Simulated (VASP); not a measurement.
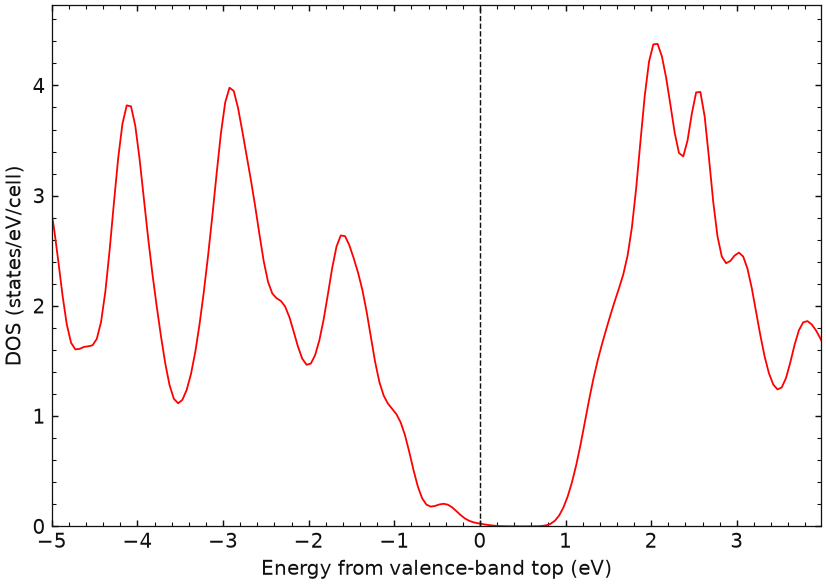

Density of states. Energies are counted from the top of the valence band. The curve is built from the levels of the k mesh with Gaussians 0.3 eV wide, which also blur the band edges.

System: WS₂, space group R3m (No. 160), 3 atoms in the cell, 3R (MoS2) bulk type, uniaxial (z) strain −2.0%.

```cif
data_structure
_symmetry_space_group_name_H-M 'P 1'
_symmetry_Int_Tables_number 1
_cell_length_a 6.3811
_cell_length_b 6.3811
_cell_length_c 6.3811
_cell_angle_alpha 28.781
_cell_angle_beta 28.781
_cell_angle_gamma 28.781
_cell_volume 53.26
loop_
_atom_site_label
_atom_site_type_symbol
_atom_site_fract_x
_atom_site_fract_y
_atom_site_fract_z
_atom_site_occupancy
W1 W 0.99998 0.99998 0.99998 1
S1 S 0.41837 0.41837 0.41837 1
S2 S 0.24831 0.24831 0.24831 1
```

VASP 6.6.1; DFT, PBE, plane waves, PAW, 10×10×10 k mesh, 520 eV cutoff, Fermi-Dirac smearing of 0.02 eV.

> Is there a gap at the Fermi level, and how wide?

There is a gap; over the k points computed it is 0.99 eV (indirect; the smallest direct gap is 1.84 eV).

Spin-orbit coupling is left out, which matters for W.

Run time: the PBE single point behind this (3 atoms in its input) took 6.2 min of wall time on one MPI rank of Intel Xeon Platinum 8488C. Launch command: `mpirun -np 1 vasp_std`. The host was shared with other jobs, which can slow a run.
